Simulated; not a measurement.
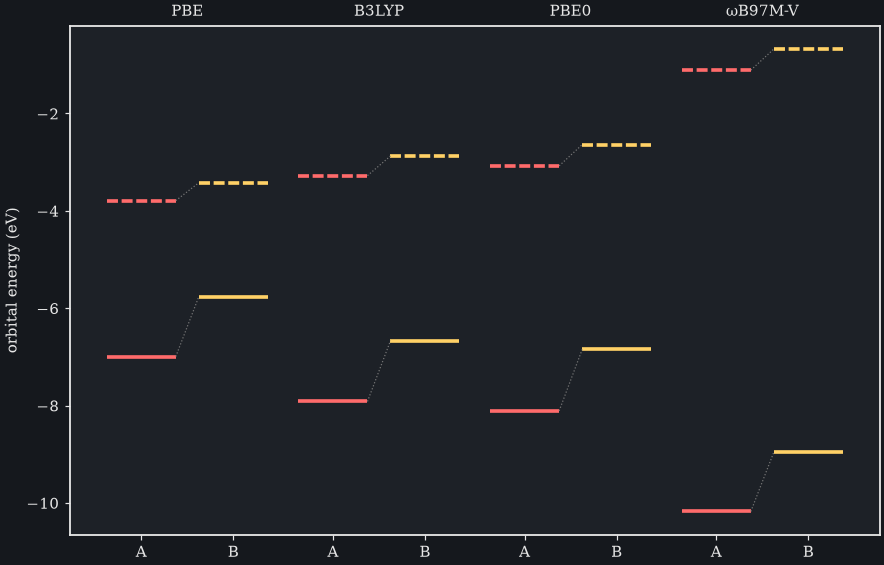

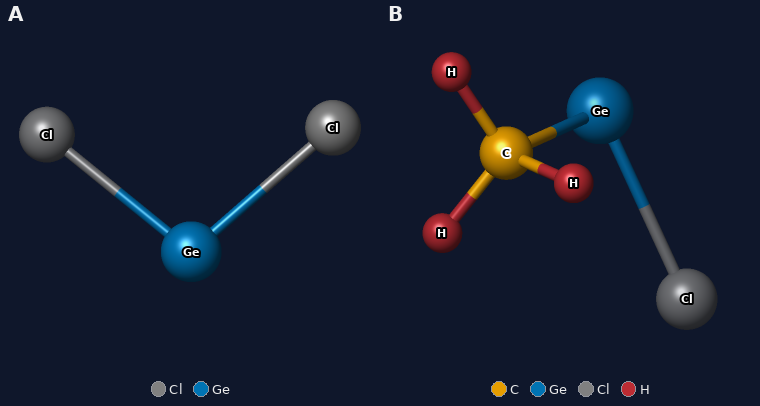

One change: A, GeCl₂ (SMILES [Cl][Ge][Cl]), becomes B, CH₃ClGe (SMILES [CH3][Ge][Cl]). Cl on Ge is replaced by CH₃. HOMO (solid) and LUMO (dashed) computed in def2-TZVPP at PBE0-D4/def2-TZVP geometries, both minima by their frequencies, gas phase.

**What does the change do to HOMO and LUMO?**

PBE: the HOMO rises by 1.23 eV, the LUMO rises by 0.37 eV, and the separation goes from 3.20 to 2.34 eV. B3LYP: the HOMO rises by 1.25 eV, the LUMO rises by 0.40 eV, and the separation goes from 4.64 to 3.79 eV. PBE0: the HOMO rises by 1.26 eV, the LUMO rises by 0.43 eV, and the separation goes from 5.03 to 4.21 eV. ωB97M-V: the HOMO rises by 1.22 eV, the LUMO rises by 0.43 eV, and the separation goes from 9.07 to 8.28 eV.

**Do the functionals agree on the effect?**

They agree on the direction for both levels; the HOMO shift lies between 1.22 and 1.26 eV and the LUMO shift between 0.37 and 0.43 eV, while the separations themselves differ by up to 5.9 eV between functionals.
